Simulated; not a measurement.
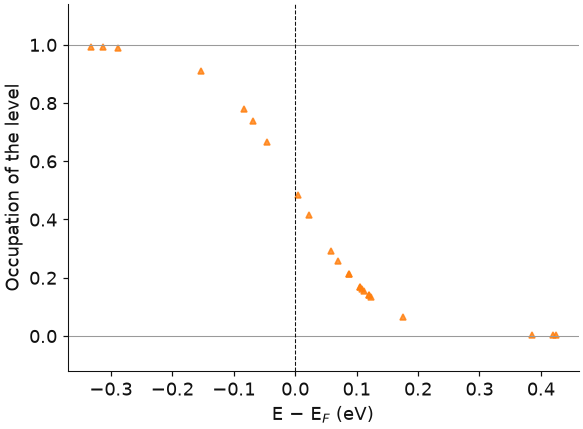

Occupations of the one-electron levels of the k mesh against their energy, from a run on LaGePd$_{3}$, space group P4/nmm, 10 atoms in the cell, with the program.

> Which smearing scheme was used (Fermi-Dirac, Gaussian, Methfessel-Paxton or cold), and about what width?

Fermi-Dirac smearing with a width of 0.066 eV. The occupations stay between 0 and 1 and have long exponential tails; the slope at the Fermi level is 1/(4 × width).

The run behind this (10 atoms in its input) took 13 s of wall time on one thread of Arm Neoverse V1, with a peak memory of 0.54 GiB. The host was shared, so the time is rough. The program was a development build.
